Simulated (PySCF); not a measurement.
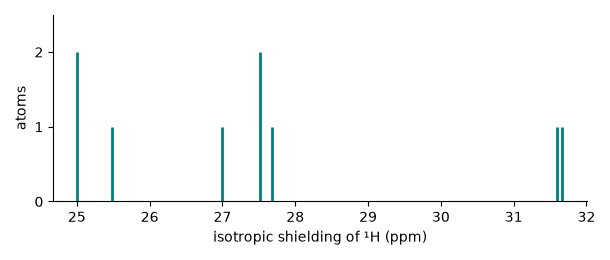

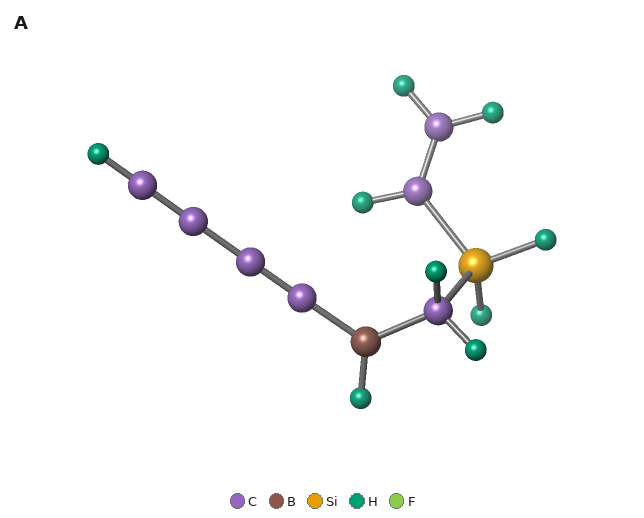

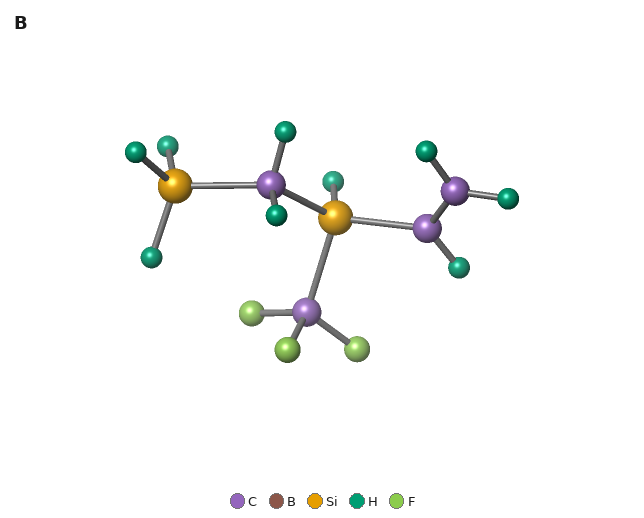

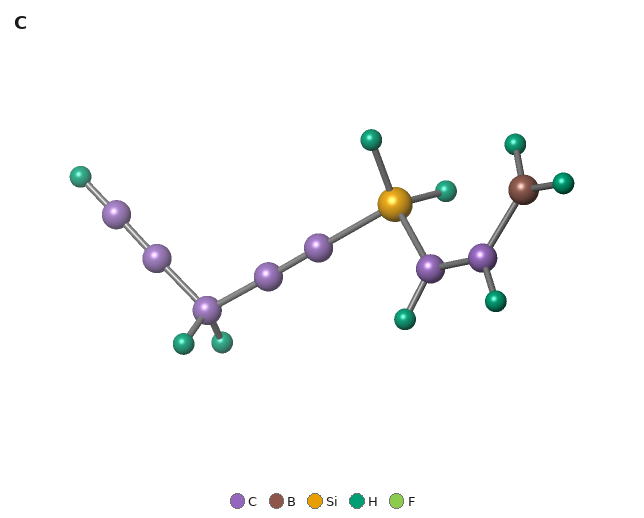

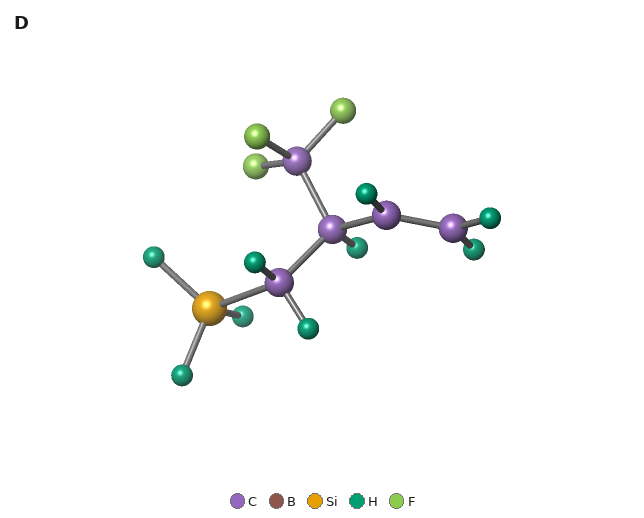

The sticks are computed shieldings of one of the molecules, for one fixed geometry (GFN2-xTB) with near-equal lines merged to their mean. Low shielding means a high chemical shift. Method: GIAO PBE0/pcSseg-1 NMR shielding, non-relativistic, gas phase (PySCF 2.14.0).

Match the spectrum to a structure.

Answer. B, `C=C[Si@H](C[SiH3])C(F)(F)F`. Its 9 H atoms give lines at 25.01 (2 atoms), 25.48, 26.99, 27.52 (2 atoms), 27.68, 31.59, 31.67 ppm.

The geometry is semi-empirical. Around B, Si such bond lengths and angles can be off by a tenth of an ångström or more and by several degrees, and values that hang on the shape move with them.

Cost: 4 timed runs behind this (PBE0/pcSseg-1 NMR shielding; inputs of 18 atoms) needed 91 s to 2.6 min of wall time each, on one thread of Intel Xeon at 2.5 GHz. The hosts were shared, so the times are rough.
